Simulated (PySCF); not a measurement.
## Frequency calculation, with input and output: SiH₃Cl

- system: SiH₃Cl
- method: RKS PBE0-D4/def2-TZVP, density fitting (PySCF 2.14.0)

The geometry comes from this level: PBE0-D4/def2-TZVP.

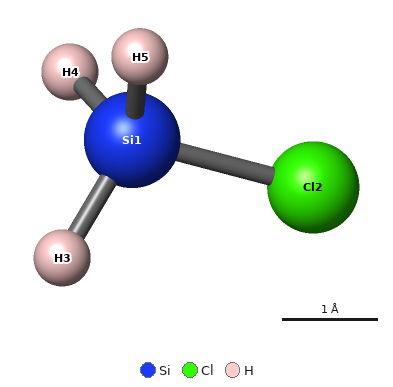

**Figure 1.** The structure (ball-and-stick view, seen at a tilt; atoms are numbered from 1 in the order of the input). Bond lengths as drawn: Cl–Si 2.05 Å and H–Si 1.48 Å.

Input:
```python
import json, numpy as np
from pyscf import gto, scf, dft, mp, cc
EV, BOHR = 27.211386245988, 0.529177210903
mol = gto.M(atom="""
Si -0.352524 -0.377435 1.334464
Cl 1.059966 -0.769399 -0.103644
H -1.685066 -0.729097 0.792920
H -0.294988 1.063750 1.669562
H -0.048500 -1.197448 2.529422
""", basis="def2-tzvp", charge=0, spin=0, max_memory=8670, verbose=0)
def mean_field(mol, dm=None):
    mf = dft.RKS(mol, xc="pbe0").density_fit()
    mf.conv_tol = 1e-9; mf.grids.level = 4
    mf.kernel(dm0=dm)
    if not mf.converged: mf = mf.newton().run(mf.mo_coeff, mf.mo_occ)
    assert mf.converged
    return mf
def d4(mol):
    from pyscf.dispersion.dftd4 import DFTD4Dispersion
    real = gto.M(atom=[(mol.atom_pure_symbol(i), mol.atom_coord(i)) for i in range(5)], unit='B', charge=mol.charge, spin=None, basis='def2-svp', verbose=0)
    r = DFTD4Dispersion(real, xc="pbe0", atm=True).get_dispersion(grad=True); return r["energy"], r["gradient"]
def energy_and_gradient(mol, dm=None):
    mf = mean_field(mol, dm); e, g = d4(mol)
    return mf, (mf.e_tot + e) * EV, (mf.nuc_grad_method().kernel()[:5] + g) * EV / BOHR
out = {}
from pyscf.hessian import thermo
mf = mean_field(mol); n = mol.natm; h = mf.Hessian().kernel(); x0 = mol.atom_coords()
for i in range(n):
    for a in range(3):
        g = []
        for s in (1, -1):
            x = x0.copy(); x[i, a] += s * 0.005; g.append(d4(mol.set_geom_(x, unit='B', inplace=False))[1])
        h[i, :, a, :] += (g[0] - g[1]) / 0.01
for i in range(n): h[i, i] -= h[i].sum(0)  # translational sum rule: the analytic Hessian lacks the grid's response
w = thermo.harmonic_analysis(mol, h, imaginary_freq=False)['freq_wavenumber']; r = w[w > 0] * 1.239842e-4; T = [298.15, 498.15, 698.15, 898.15]
print("Vibrations: " + " ".join(f"{a:.2f}" for a in w) + f" cm⁻¹, zero-point energy {r.sum() / 2:.6f} eV")
A = [r.sum() / 2 + 8.617333e-5 * t * np.log(1 - np.exp(-r / 8.617333e-5 / t)).sum() for t in T]
out.update(energy=(mf.e_tot + d4(mol)[0]) * EV, converged=True, hessian=(h.transpose(0, 2, 1, 3).reshape(3 * n, -1) * EV / BOHR**2).round(5).tolist(), temperatures=T, free_energy=A)
out['s2'] = mf.spin_square()[0]; out['nelec'] = mol.nelec
print(f"Total energy {out['energy']:.6f} eV, <S^2> {out['s2']:.4f}")
json.dump(out, open("out.json", "w"), default=float)
```

Run on 4 threads of Arm Neoverse N1, 23 GiB of memory available, shared host.

Launch command:
```bash
OMP_NUM_THREADS=4 python run.py
```

Log:
```
Vibrations: 552.14 656.31 656.49 943.50 946.85 947.08 2246.71 2259.18 2259.42 cm⁻¹, zero-point energy 0.710905 eV
Total energy -20443.397733 eV, <S^2> 0.0000
```

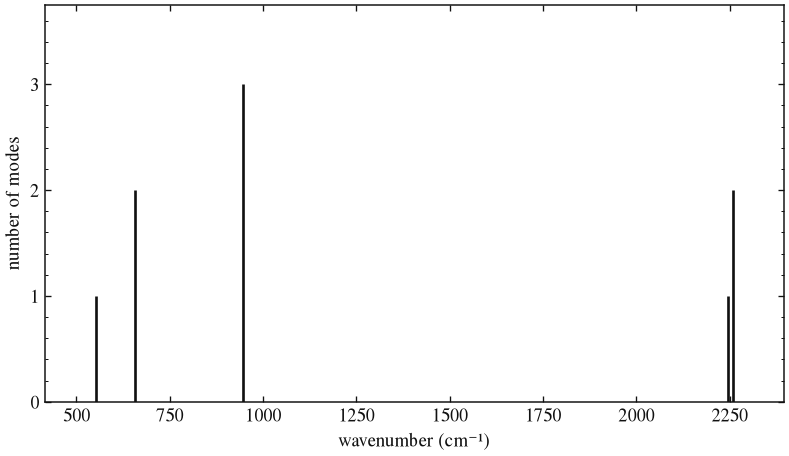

**Figure 2.** Harmonic vibrational wavenumbers from the force constants; neighbouring modes closer than 8 cm⁻¹ are counted in one stick. 9 modes from 552 to 2259 cm⁻¹, none imaginary.

Results in brief:

- outcome: converged
- total energy: −20443.3977 eV
- wall time: 41 s (CPU time 2.4 min)
- peak memory: 1.2 GiB
